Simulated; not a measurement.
**FH4NSi···H2···H2O: density, localisation and related maps**

Input file:

```
crystal:
  periodic: [false, false, false]
  atoms:
    - {symbol: Si, position_ang: [-1.566356, -0.362168, 0.210885]}
    - {symbol: H, position_ang: [1.982318, -1.552204, -1.208496]}
    - {symbol: H, position_ang: [-1.455898, -1.776557, -0.202659]}
    - {symbol: H, position_ang: [-2.953356, 0.147574, 0.270689]}
    - {symbol: N, position_ang: [-0.644823, 0.621799, -0.830536]}
    - {symbol: H, position_ang: [1.596253, 0.550354, 1.825896]}
    - {symbol: F, position_ang: [-1.003971, -0.292913, 1.712076]}
    - {symbol: H, position_ang: [2.104001, -1.034103, -0.680420]}
    - {symbol: O, position_ang: [1.847582, 0.906369, 0.970183]}
    - {symbol: H, position_ang: [-0.968385, 1.522611, -1.140853]}
    - {symbol: H, position_ang: [0.057258, 0.235427, -1.440649]}
    - {symbol: H, position_ang: [1.005578, 1.033708, 0.513885]}
basis:
  gaussian: {orbitals: def2-TZVPP}
hamiltonian: {xc: pbe0, dispersion: d4}
output: {orbitals: {seedname: orbitals}}
```

Command:

```sh
dft run in.yaml --threads 4 --pin off --events-out ev --progress --plain --max-ram 9574MiB
```

The product side of a reaction path; geometry: PBE0-D4/def2-TZVP.

Theory: RKS PBE0-D4/def2-TZVPP.

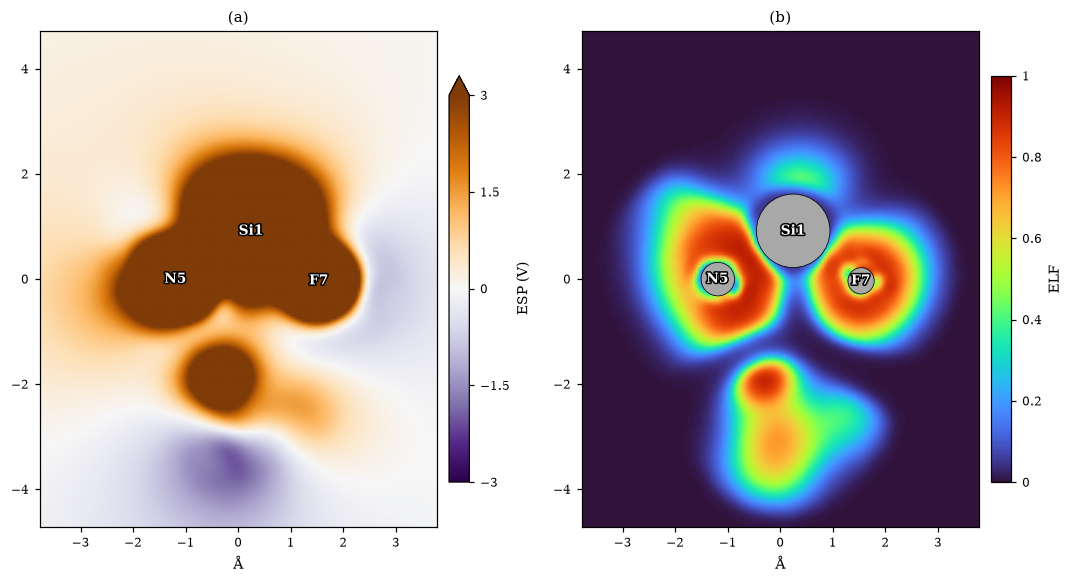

Figure 1. (a) molecular electrostatic potential; (b) electron localisation function on the plane of atoms N5, Si1 and F7. Grey discs cover the atomic cores in the ELF map.

What do the fields say about this system?

- The section cuts through Si, N and F sites.
- Si–F (1.60 Å): the ELF peaks at about 0.85 in the valence shell of F, 0.6 Å from its nucleus, and is about 0.55 at the midpoint.
- Si–N (1.70 Å): the ELF peaks at about 0.90 between the atoms (a shared but strongly polarised pair).
- The ELF also peaks beside F7, away from the bonds: lone-pair regions.
- Outside the dense part of the complex the potential is most negative (−2.0 V) near O9, which lies off the plane.

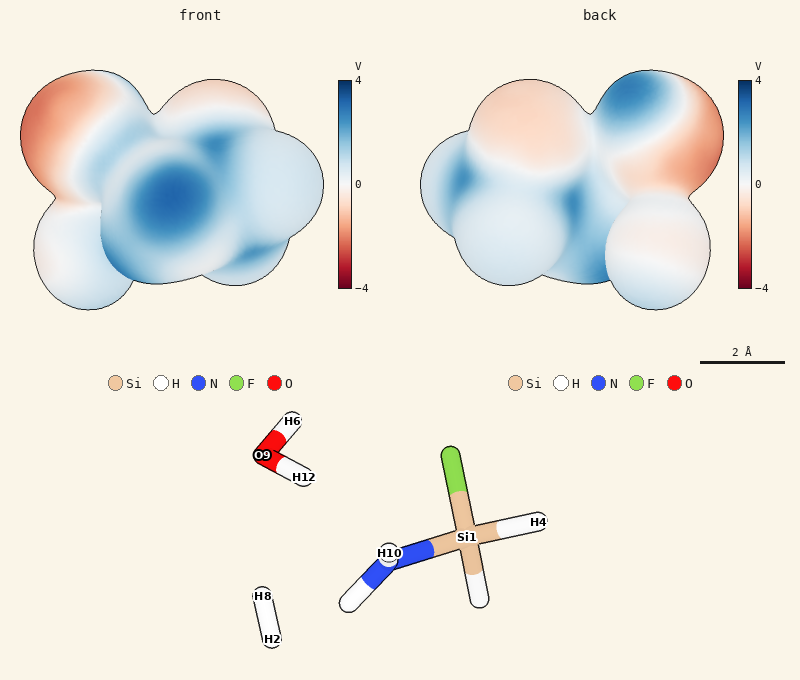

Figure 2. The electrostatic potential painted on the density surface at 0.004 e/bohr³, seen from the front and from behind; the colour scale runs from red (negative) to blue (positive). The bare structure is drawn below in the same view.

Which sites attract a positive test charge, and which a negative one?

A positive charge is drawn to the negative regions and a negative charge to the positive ones. The most negative region (about −2.1 V) lies over O9, the most positive (about +3.0 V) over H10. O9 is a likely acceptor of a hydrogen bond.

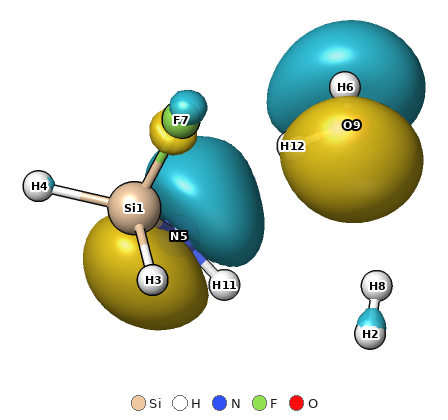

Figure 3. The HOMO at ±0.08 Å⁻³ᐟ² (yellow and cyan are the two phases), seen at an oblique angle.

What is the character of this orbital?

Its weight (Hirshfeld) is mainly on O9 (about 60 %) and N5 (about 25 %). Its energy is −8.41 eV.

Time and hardware: a run of the PBE0-D4/def2-TZVPP calculation behind this (12 atoms in its input) took 2.5 s of wall time on 4 threads of Arm Neoverse V1. The host was shared, so the time is rough. The program was a development build.
